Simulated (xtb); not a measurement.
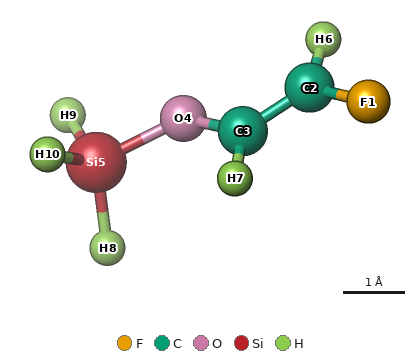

*The structure as given in the input (ball-and-stick view, seen at a tilt; atoms are numbered from 1 in the order of the input).*

**Run report: C₂H₅FOSi, geometry relaxation (part 1 of 5)**

C₂H₅FOSi, computed with GFN1-xTB (xtb 6.7.1).

The geometry comes from this level: GFN2-xTB.

## Input (input.xyz)
```
10
start
F     -2.27850     1.69273     1.41664
C     -1.24174     0.83468     1.40219
C     -0.65684     0.50908     0.25942
O      0.37620    -0.34200     0.21793
Si     1.26853    -0.90924    -1.02850
H     -0.97366     0.47460     2.38197
H     -1.00524     0.92983    -0.67572
H      0.41601    -1.62799    -1.97691
H      2.16972    -1.75863    -0.27013
H      1.92552     0.19695    -1.72689
```

Hardware: 1 thread of Intel Xeon @ 2.50GHz (Skylake/Cascade Lake), 64 GiB of memory available, shared host.

Run as:
```bash
xtb input.xyz --ohess vtight --chrg 0 -u 0 --gfn 1 -P 1 > run.log
```

## Output
```
* xtb version 6.7.1
   ID    Z sym.   atoms
    1    9 F      1
    2    6 C      2, 3
    3    8 O      4
    4   14 Si     5
    5    1 H      6-10

           -------------------------------------------------
          |                Calculation Setup                |
           -------------------------------------------------

          program call               : xtb input.xyz --ohess vtight --chrg 0 -u 0 --gfn 1 -P 1
          coordinate file            : input.xyz
          omp threads                :                     1

           -------------------------------------------------
          |                 G F N 1 - x T B                 |
           -------------------------------------------------

      * Hamiltonian:
        H0-scaling (s, p, d)           1.850000    2.250000    2.000000
        zeta-weighting                 0.000000
      * Dispersion:
        s8                             2.400000
        a1                             0.630000
        a2                             5.000000
        s9                             0.000000
      * Repulsion:
        kExp                           1.500000
        rExp                           1.000000
      * Coulomb:
        alpha                          2.000000
        third order                    atomic
        anisotropic                    false
      * Halogen bond correction:
        rad-scale                      1.300000
        damping                        0.440000

          ...................................................
          :                      SETUP                      :
          :.................................................:
          :  # basis functions                  36          :
          :  # atomic orbitals                  35          :
          :  # shells                           21          :
          :  # electrons                        30          :
          :  # halogen bonds                     0          :
          :  max. iterations                   250          :
          :  Hamiltonian                  GFN1-xTB          :
          :  restarted?                      false          :
          :  GBSA solvation                  false          :
          :  PC potential                    false          :
          :  electronic temp.          300.0000000     K    :
          :  accuracy                    1.0000000          :
          :  -> integral cutoff          0.2500000E+02      :
          :  -> integral neglect         0.1000000E-07      :
          :  -> SCF convergence          0.1000000E-05 Eh   :
          :  -> wf. convergence          0.2000000E-04 e    :
          :  Broyden damping             0.4000000          :
          :  net charge                          0          :
          :  unpaired electrons                  0          :
          ...................................................

 iter      E             dE          RMSdq      gap      omega  full diag
   1    -18.7827329 -0.187827E+02  0.738E+00    4.74       0.0  T
   2    -18.8138639 -0.311310E-01  0.428E+00    5.10       1.0  T
   3    -18.8150524 -0.118849E-02  0.704E-01    5.05       1.0  T
   4    -18.8161895 -0.113708E-02  0.162E-01    5.10       1.0  T
   5    -18.8164860 -0.296556E-03  0.277E-02    5.09       1.1  T
   6    -18.8164909 -0.488369E-05  0.102E-02    5.09       3.1  T
   7    -18.8164916 -0.693037E-06  0.339E-03    5.09       9.3  T
   8    -18.8164917 -0.100177E-06  0.706E-04    5.09      44.8  T
   9    -18.8164917 -0.105245E-08  0.123E-04    5.09     257.1  T
  10    -18.8164917 -0.292033E-11  0.480E-05    5.09     659.0  T

   *** convergence criteria satisfied after 10 iterations ***

         #    Occupation            Energy/Eh            Energy/eV
      -------------------------------------------------------------
         1        2.0000           -0.8566400             -23.3104
       ...           ...                  ...                  ...
         9        2.0000           -0.5662586             -15.4087
        10        2.0000           -0.5602692             -15.2457
        11        2.0000           -0.5312585             -14.4563
        12        2.0000           -0.4910498             -13.3621
        13        2.0000           -0.4688813             -12.7589
        14        2.0000           -0.4665784             -12.6962
        15        2.0000           -0.4300234             -11.7015 (HOMO)
        16                         -0.2430005              -6.6124 (LUMO)
        17                         -0.2004719              -5.4551
        18                         -0.1675260              -4.5586
        19                         -0.1546346              -4.2078
        20                         -0.1135890              -3.0909
       ...                                ...                  ...
        35                          1.3406775              36.4817
      -------------------------------------------------------------
                  HL-Gap            0.1870229 Eh            5.0892 eV
             Fermi-level           -0.3365119 Eh           -9.1570 eV

 SCC (total)                   0 d,  0 h,  0 min,  0.020 sec
 SCC setup                      ...        0 min,  0.000 sec (  0.697%)
 Dispersion                     ...        0 min,  0.000 sec (  0.299%)
 classical contributions        ...        0 min,  0.000 sec (  0.139%)
 integral evaluation            ...        0 min,  0.005 sec ( 23.569%)
 iterations                     ...        0 min,  0.005 sec ( 27.075%)
 molecular gradient             ...        0 min,  0.009 sec ( 46.728%)
 printout                       ...        0 min,  0.000 sec (  1.392%)

         :::::::::::::::::::::::::::::::::::::::::::::::::::::
         ::                     SUMMARY                     ::
         :::::::::::::::::::::::::::::::::::::::::::::::::::::
         :: total energy             -18.668997433347 Eh    ::
         :: gradient norm              0.046594145435 Eh/a0 ::
         :: HOMO-LUMO gap              5.089152360592 eV    ::
         ::.................................................::
         :: SCC energy               -18.816491688427 Eh    ::
         :: -> electrostatic           0.043842140314 Eh    ::
         :: repulsion energy           0.150302626396 Eh    ::
         :: dispersion energy         -0.002808371316 Eh    ::
         :: halogen bond corr.         0.000000000000 Eh    ::
         :: add. restraining           0.000000000000 Eh    ::
         :: total charge               0.000000000000 e     ::
         :::::::::::::::::::::::::::::::::::::::::::::::::::::

      -----------------------------------------------------------
     |                   =====================                   |
     |                        A N C O P T                        |
     |                   =====================                   |
     |               Approximate Normal Coordinate               |
     |                Rational Function Optimizer                |
      -----------------------------------------------------------
      -----------------------------------------------------------
     |                   =====================                   |
     |                        A N C O P T                        |
     |                   =====================                   |
     |               Approximate Normal Coordinate               |
     |                Rational Function Optimizer                |
      -----------------------------------------------------------

          ...................................................
          :                      SETUP                      :
          :.................................................:
          :   optimization level         verytight          :
          :   max. optcycles                   200          :
          :   ANC micro-cycles                  20          :
          :   degrees of freedom                24          :
          :.................................................:
          :   RF solver                   davidson          :
          :   write xtbopt.log                true          :
          :   linear?                        false          :
          :   energy convergence         0.1000000E-06 Eh   :
          :   grad. convergence          0.2000000E-03 Eh/α :
          :   maxmium RF displ.          1.0000000          :
          :   Hlow (freq-cutoff)         0.1000000E-01      :
          :   Hmax (freq-cutoff)         5.0000000          :
          :   S6 in model hess.         20.0000000          :
          ...................................................

generating ANC from exact Hessian ...
Using Lindh-Hessian (1995)
 Shifting diagonal of input Hessian by    6.8056264610711036E-003
 Lowest  eigenvalues of input Hessian
    0.000000    0.000000    0.000000    0.000000    0.000000    0.000000
    0.010000    0.015409    0.019179    0.028359    0.032493    0.034183
    0.035964    0.054536    0.054855    0.112037    0.113073    0.146298
 Highest eigenvalues
    0.695525    0.885494    1.296307    1.741373    1.856667    2.242321

........................................................................
.............................. CYCLE    1 ..............................
........................................................................

 iter      E             dE          RMSdq      gap      omega  full diag
   1    -18.8164917 -0.188165E+02  0.294E-06    5.09       0.0  T
   2    -18.8164917 -0.355271E-13  0.167E-06    5.09   18919.5  T
   3    -18.8164917  0.284217E-13  0.412E-07    5.09   76746.0  T
     SCC iter.                  ...        0 min,  0.002 sec
     gradient                   ...        0 min,  0.010 sec
 * total energy  :   -18.6689974 Eh     change       -0.2160050E-10 Eh
   gradient norm :     0.0465941 Eh/α   predicted     0.0000000E+00 (-100.00%)
   displ. norm   :     0.2418959 α      lambda       -0.4486290E-02
   maximum displ.:     0.1307298 α      in ANC's #5, #9, #3, ...

........................................................................
.............................. CYCLE    2 ..............................
........................................................................

 iter      E             dE          RMSdq      gap      omega  full diag
   1    -18.8184295 -0.188184E+02  0.102E-01    5.10       0.0  T
   2    -18.8185254 -0.959148E-04  0.667E-02    5.10       1.0  T
   3    -18.8185552 -0.298019E-04  0.213E-02    5.10       1.5  T
   4    -18.8185555 -0.352817E-06  0.437E-03    5.10       7.2  T
   5    -18.8185556 -0.254325E-07  0.839E-04    5.10      37.7  T
   6    -18.8185556 -0.432109E-08  0.445E-04    5.10      71.0  T
   7    -18.8185556 -0.653934E-09  0.172E-04    5.10     184.1  T
   8    -18.8185556 -0.202611E-10  0.148E-05    5.10    2143.8  T
     SCC iter.                  ...        0 min,  0.004 sec
     gradient                   ...        0 min,  0.009 sec
 * total energy  :   -18.6724952 Eh     change       -0.3497741E-02 Eh
   gradient norm :     0.0258527 Eh/α   predicted    -0.2374398E-02 ( -32.12%)
   displ. norm   :     0.4018537 α      lambda       -0.4470688E-02
   maximum displ.:     0.3050528 α      in ANC's #3, #9, #5, ...

........................................................................
.............................. CYCLE    3 ..............................
........................................................................

 iter      E             dE          RMSdq      gap      omega  full diag
   1    -18.8199968 -0.188200E+02  0.115E-01    5.09       0.0  T
   2    -18.8201178 -0.120982E-03  0.739E-02    5.08       1.0  T
   3    -18.8201521 -0.343861E-04  0.247E-02    5.08       1.3  T
   4    -18.8201526 -0.462800E-06  0.674E-03    5.08       4.7  T
   5    -18.8201526 -0.370313E-07  0.161E-03    5.08      19.7  T
   6    -18.8201526 -0.479854E-08  0.569E-04    5.08      55.6  T
   7    -18.8201527 -0.142091E-08  0.136E-04    5.08     232.5  T
   8    -18.8201527 -0.318359E-10  0.200E-05    5.08    1584.3  T
     SCC iter.                  ...        0 min,  0.004 sec
     gradient                   ...        0 min,  0.009 sec
 * total energy  :   -18.6755767 Eh     change       -0.3081517E-02 Eh
   gradient norm :     0.0242993 Eh/α   predicted    -0.2596326E-02 ( -15.75%)
   displ. norm   :     0.3641543 α      lambda       -0.2226087E-02
   maximum displ.:     0.3251805 α      in ANC's #3, #9, #10, ...

........................................................................
.............................. CYCLE    4 ..............................
........................................................................

 iter      E             dE          RMSdq      gap      omega  full diag
   1    -18.8199198 -0.188199E+02  0.621E-02    5.06       0.0  T
   2    -18.8199387 -0.189425E-04  0.319E-02    5.05       1.0  T
   3    -18.8199411 -0.235759E-05  0.146E-02    5.05       2.2  T
   4    -18.8199416 -0.585576E-06  0.348E-03    5.05       9.1  T
   5    -18.8199417 -0.256738E-07  0.147E-03    5.05      21.5  T
   6    -18.8199417 -0.976232E-09  0.463E-04    5.05      68.2  T
   7    -18.8199417 -0.739355E-09  0.249E-05    5.05    1267.5  T
   8    -18.8199417 -0.352429E-11  0.392E-06    5.05    8076.5  T
     SCC iter.                  ...        0 min,  0.004 sec
     gradient                   ...        0 min,  0.009 sec
 * total energy  :   -18.6772860 Eh     change       -0.1709277E-02 Eh
   gradient norm :     0.0311665 Eh/α   predicted    -0.1260638E-02 ( -26.25%)
   displ. norm   :     0.4257404 α      lambda       -0.2586332E-02
   maximum displ.:     0.3953872 α      in ANC's #3, #9, #10, ...

........................................................................
.............................. CYCLE    5 ..............................
........................................................................
```

Time and hardware: the xtb run behind this (10 atoms in its input) took 1.5 s (wall time) on one thread of Intel Xeon Platinum 8259CL (Skylake/Cascade Lake). The machine was shared with other jobs, which can slow a run.
